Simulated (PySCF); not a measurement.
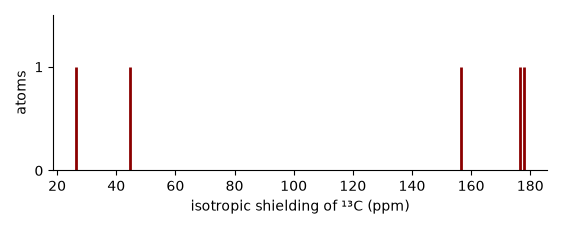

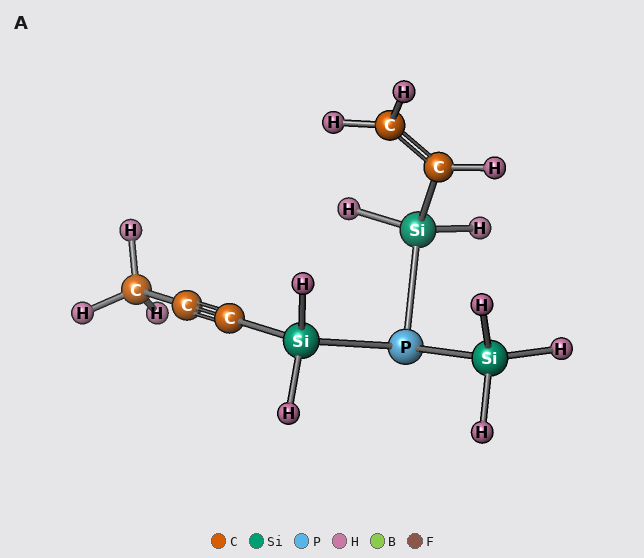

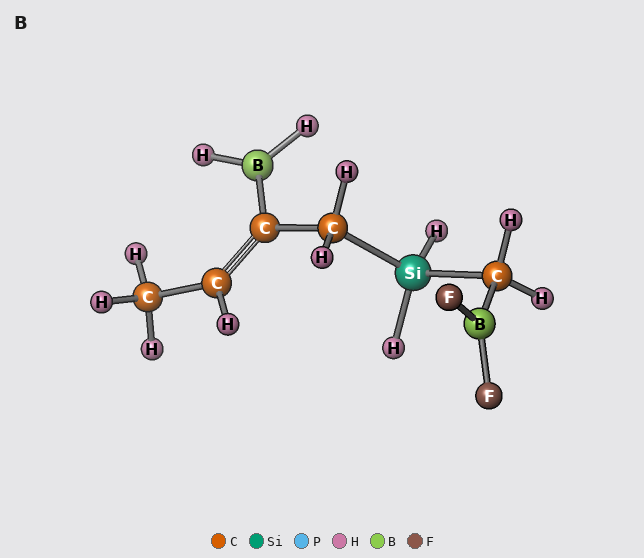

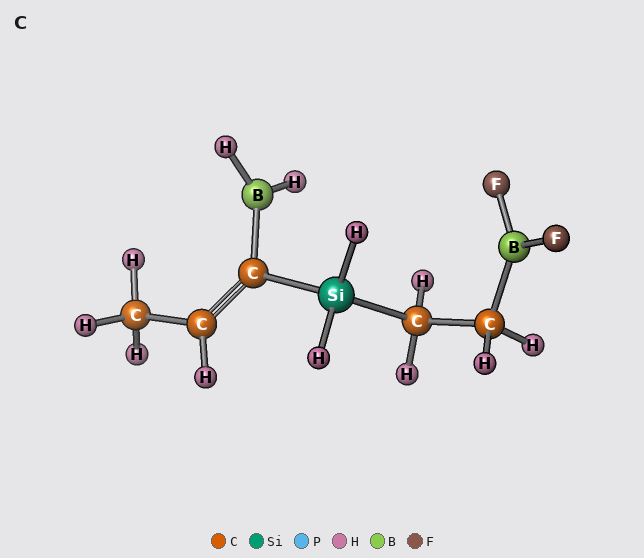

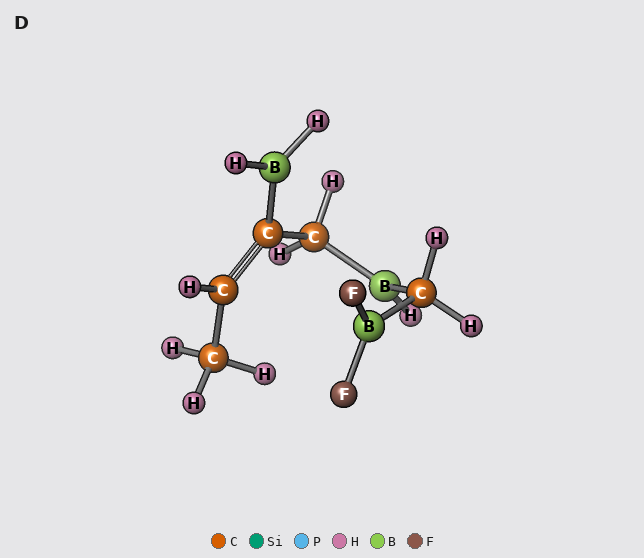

The sticks are computed shieldings of one of the molecules, for one fixed geometry (GFN2-xTB) with near-equal lines merged to their mean. Low shielding means a high chemical shift. Method: GIAO PBE0/pcSseg-1 NMR shielding, non-relativistic, gas phase (PySCF 2.14.0).

Match the spectrum to a structure.

Answer. C, `B/C(=C\C)[SiH2]CCB(F)F`. Its 5 C atoms give lines at 26.3, 44.5, 156.6, 176.7, 178.0 ppm.

The geometry is semi-empirical. Around B, P, Si such bond lengths and angles can be off by a tenth of an ångström or more and by several degrees, and values that hang on the shape move with them.

Run times: 4 timed runs behind this (PBE0/pcSseg-1 NMR shielding; inputs of 21 to 22 atoms) needed 43 to 51 s of wall time each, on one thread of Arm Neoverse V2. The hosts were shared, so the times are rough.
